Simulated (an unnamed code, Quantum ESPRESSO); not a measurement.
# 1T-SnS2, 1 layer, rectangular cell: the upper vacuum level over the valence top of the mesh at a withheld member of a series

How the rows were computed: Quantum ESPRESSO 7.5, PBE, GBRV ultrasoft. Cell and atoms are first relaxed; each strained cell is then held, the other axis too, and the atoms relax in it. A periodic run with 15 Å of vacuum in the starting cell gives the vacuum levels, and bands follow along a path. The series steps strain along the second axis.

| strain along the second axis | upper vacuum level over the valence top of the mesh (eV) |
| --- | --- |
| -4 % | 6.578 |
| -3 % | 6.655 |
| -2 % | 6.730 |
| 0 % | 6.781 |
| 1 % | 6.797 |
| 2 % | 6.811 |
| 3 % | 6.825 |
| 4 % | 6.838 |

One more run was made and is withheld. What is the upper vacuum level over the valence top of the mesh at −1 %?

**Fit.** The rows at -2 % and 0 % give a slope of (6.781 − (6.730))/(0 − (−2)) = 0.0255, so a straight line gives 6.755 eV. A parabola through these and the row at -3 % gives 6.772 eV.

**Check.** 6.765 eV. The line misses by −0.010 and the parabola by +0.007 eV.

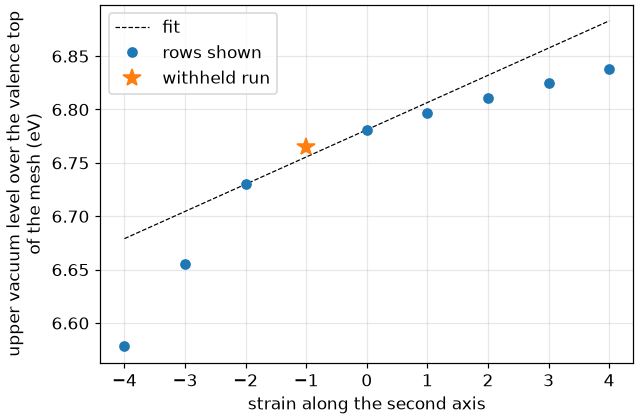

The rows shown, the fit and the withheld run.

Caveats: Semilocal gaps are too small; the 1×1 cell can't ripple over many cells under compression as a free sheet would. No spin-orbit coupling.

Measured cost of this study's runs, whether or not they are used above (PBE, SnS2, 6 atoms), all on 4 MPI ranks of Arm Neoverse V1, shared host:

| program | run | k-mesh | cutoff | runs | wall time |
| --- | --- | --- | --- | --- | --- |
| Quantum ESPRESSO's pw.x | relaxation of atoms | 8×4×1 | 50 Ry | 9 | 65 s to 7.3 min each |
| Quantum ESPRESSO's pw.x | SCF | 8×4×1 | 40 Ry | 9 | 44 to 61 s each |
| Quantum ESPRESSO's pp.x | post-processing | – | – | 9 | 1.1 to 1.2 s each |
| Quantum ESPRESSO's pw.x | bands at fixed density | – | 40 Ry | 9 | 1.7 to 2.1 min each |

Each time is that of one step. Some steps read the files of earlier runs, which need not all be listed here.
